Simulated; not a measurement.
# Run report: PbO, single-point calculation

The run: single-point calculation of PbO (Pm-3m, 2 atoms in the cell). Method and program: DFT, PBE, PAW with the program's default frozen-core files, scalar-relativistic, no spin polarisation.

Its volume is 0.91 times that of the source entry. It belongs to a series of runs on one base structure; here: volume scaled by 0.905, to set the pressure.

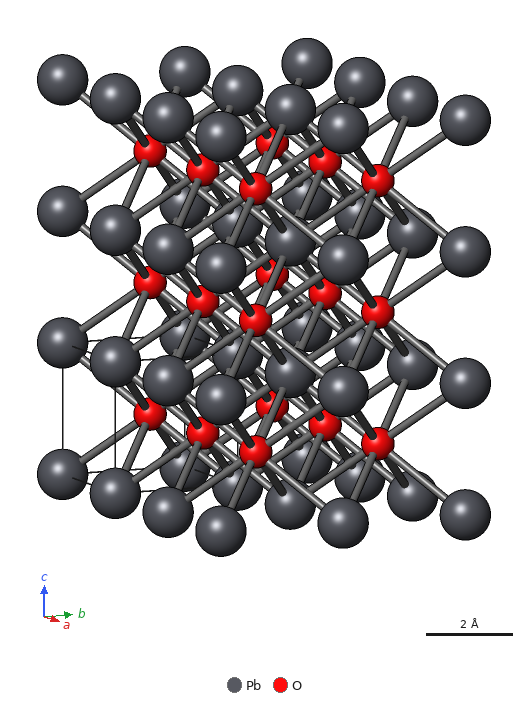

The structure as given in the input (ball-and-stick view of the cell of the calculation, repeated 3 × 2 × 3, seen slightly off an axis).

**The input**
```yaml
crystal:
  lattice:
    - [3.1098561213, 0.0, 0.0]
    - [0.0, 3.1098561213, 0.0]
    - [0.0, 0.0, 3.1098561213]
  atoms:
    - { symbol: Pb, position: [0.0, 0.0, 0.0] }
    - { symbol: O, position: [0.5, 0.5, 0.5] }
kpoints:
  mp_grid: { grid: [12, 12, 12] }
scf:
  occupations: { method: fermi_dirac, width: 0.05 }
hamiltonian:
  xc: pbe
  pseudopotentials: { kind: paw }
output:
  forces: true
  stress: true
  eigenvalues: true
```

Machine: 2 threads of Arm Neoverse V2, 24 GiB of memory available, shared host.

Launched with:
```bash
dft run input.yaml --threads 2 --pin off --max-ram 5120MiB --backend cpu --events-out ev --progress --plain --runs-dir out
```

**The program's output**
```
Engine: dft, aarch64-unknown-linux-gnu
Pseudopotentials: kind: paw
Pseudopotential: Pb, paw, valence charge 14, recommended cutoff 420 eV (normal), Pb.paw
Pseudopotential: O, paw, valence charge 6, recommended cutoff 420 eV (normal), O.paw
Functional definition: PBE
  parameter kappa = 0.804
  parameter beta = 0.06672455060314922
  exchange = pbe_x(kappa = kappa, mu = beta*pi^2/3)
  correlation = pbe_c(beta = beta)
Crystal: 2 atoms, lattice volume = 30.076 Å³
Basis set: ecut = 420 eV, 619 PW (Γ), exchange–correlation on 48×48×48 points (8 copies of the dense FFT grid, shifted against one another)
Bands: 14, of which v1, the nominal top of the filled ones, is band 10 counted from 1 (9 counted from 0)
Symmetry: 48 space group operations
Space group: Pm-3m (ITA 221), of the structure as read, at distance tolerance 3.1e-5 Å
k-points: 84 of 1728
Non-local potential: Pb, projectors of the file, l = 0: 2, l = 1: 2, l = 2: 2, l = 3: 2
Non-local potential: O, projectors of the file, l = 0: 2, l = 1: 2, l = 2: 1
PAW form: soft (Blöchl's): semilocal exchange-correlation on the pseudo side does not see the compensation charge
PAW one-centre angular grid: Pb, 590 points (default); XC on 64 Gauss nodes
PAW one-centre angular grid: O, 110 points (default); XC on 64 Gauss nodes
Initial density: superposition of atomic densities (neutral atoms: chi_scale 0, normalization atom), corrected by the library's trained network
Initial wavefunctions: pseudopotential atomic-orbital guess
Functional: x = pbe(κ = 0.804, μ = 0.2195149727645171), c = pbe(β = 0.06672455060314922)
SCF iter   1: F=—  HF=-12472.456435 eV  |F-HF|=—  |Δ(HF+E_count)|=         —  Δρ=5.40e-3  dr2=9.93e-3  ethr=1.77e-3  ⟨swp⟩=5.9  Hψ=6891  notcnv=0
preconditioner: auto → none  [metal: Δε(μ)=0.097 eV  Ē_g=18.335 eV  σ=0.050 eV  W_gap=0.45  n_scr=6 (ndim 8)  ℏωp=30.3 eV  f_vac=0.000  D(μ)=0.12/eV (n_scr^D=0)  sad-step TF]
SCF iter   2: F=—  HF=-12472.454932 eV  |F-HF|=—  |Δ(HF+E_count)|=   1.50e-3  Δρ=3.52e-3  dr2=4.69e-3  ethr=4.96e-5  ⟨swp⟩=1.5  Hψ=1933  notcnv=0
SCF iter   3: F=—  HF=-12472.454126 eV  |F-HF|=—  |Δ(HF+E_count)|=   8.06e-4  Δρ=1.03e-3  dr2=2.98e-4  ethr=2.34e-5  ⟨swp⟩=2.1  Hψ=1526  notcnv=0
SCF iter   4: F=—  HF=-12472.454035 eV  |F-HF|=—  |Δ(HF+E_count)|=   9.06e-5  Δρ=3.18e-4  dr2=2.65e-5  ethr=1.49e-6  ⟨swp⟩=2.1  Hψ=2016  notcnv=0
SCF iter   5: F=—  HF=-12472.454042 eV  |F-HF|=—  |Δ(HF+E_count)|=   6.12e-6  Δρ=1.09e-4  dr2=3.41e-6  ethr=1.32e-7  ⟨swp⟩=2.2  Hψ=1946  notcnv=0
SCF iter   6: F=-12472.454040 eV  HF=-12472.454040 eV  |F-HF|=7.82e-8  |Δ(HF+E_count)|=   1.10e-6  Δρ=1.77e-5  dr2=9.40e-8  ethr=5.00e-10  ⟨swp⟩=4.1  Hψ=6510  notcnv=0
SCF 1 converged in 6 iterations: F = -12472.454040 eV  dr2 = 9.40e-8
  greatest PAW one-centre occupation: 0.982 electrons in one spin orbital (limit 2), on the Pb atom at site 0 (counted from 0), in its partial waves of l = 2
SCF converged after 6 iterations
Free energy (F): -12472.454040 eV
Harris-Foulkes:  -12472.454040 eV  (|F-HF|=7.82e-8)
Internal energy: -12472.453040 eV  (E = F + TS)
E sigma→0 (E₀):  -12472.453540 eV
Entropy (-TS):   -0.001001 eV (-0.500 meV/atom)
Fermi energy:    12.968891 eV
--- Per-component energies (eV) ---
  E_band       = 26.689111
  E_kinetic    = 463.161772
  E_local      = -1041.693093  (includes V_loc(G=0)·N_el)
  E_nonlocal   = 398.403257
  E_hartree    = 400.431079
  E_xc         = -296.562853
  E_vxc        = -229.058320  (∫ρ·V_xc dr)
  E_paw        = -10560.321958  (= ΣΔE_a)
  E_vpaw       = -364.997445  (= ΣTr[D̂ρ^β])
  E_aug_tail   = 0.002402  (compensation charges beyond the density's cutoff)
  E_ewald      = -1835.873646
  E_smearing   = -0.001001  (= −TS)
  E_closure    = 0.000000  (closes the sum)
  Σ components = -12472.454040   (vs F -12472.454040, Δ=0.00e0)
--- Forces (eV/Å), atoms counted from 1 ---
  atom   1  Pb    -0.00000000     0.00000000     0.00000000
  atom   2  O      0.00000000    -0.00000000    -0.00000000
  max |Σ_I F_I| component: 4.54e-30 eV/Å
--- Stress (GPa, compression-positive) ---
       11.696687       0.000000       0.000000
        0.000000      11.696687       0.000000
        0.000000       0.000000      11.696687
  P = ⅓ Tr σ = 11.6967 GPa (116.967 kbar)
--- Band table (eV; the first three rows and the last of 84) ---
  k-point 0: bands = ["-5.1122", "-4.3380", "-4.3380", "-3.5005", "-3.5005", "-3.5005", "4.3191", "10.5991", "10.5991", "10.5991", "21.8855", "21.8855", "21.8855", "22.6616"]
  k-point 1: bands = ["-5.0605", "-4.3349", "-4.3002", "-3.5169", "-3.5169", "-3.4991", "4.2456", "10.6236", "10.6558", "10.6558", "20.4900", "21.8417", "21.8418", "22.7016"]
  k-point 2: bands = ["-4.9156", "-4.3265", "-4.1965", "-3.5614", "-3.5614", "-3.4954", "4.0449", "10.7125", "10.8126", "10.8126", "18.6823", "21.7057", "21.7057", "22.8203"]
  k-point 83: bands = ["-4.0351", "-4.0351", "-4.0351", "-3.4999", "-3.2957", "-3.2957", "9.8039", "10.1638", "10.1638", "10.1638", "13.3237", "13.3237", "13.3237", "26.5729"]
```

**Key numbers**

```json
{"quantity": "outcome", "value": "converged"}
{"quantity": "space group (tolerance 0.01 Å)", "value": "Pm-3m (221)"}
{"quantity": "electrons treated", "value": "20"}
{"quantity": "free energy", "value": "−12472.4540 eV"}
{"quantity": "Fermi energy", "value": "12.969 eV"}
{"quantity": "pressure", "value": "11.70 GPa"}
{"quantity": "largest force (length of the vector)", "value": "under 0.001 eV/Å"}
{"quantity": "wall time", "value": "1.1 s (CPU time 2 s)"}
{"quantity": "peak memory", "value": "0.31 GiB"}
```

**Notes**

Spin–orbit coupling is left out, which matters for Pb. The cell is under a pressure of 11.7 GPa at this level, so it is not at its equilibrium volume.
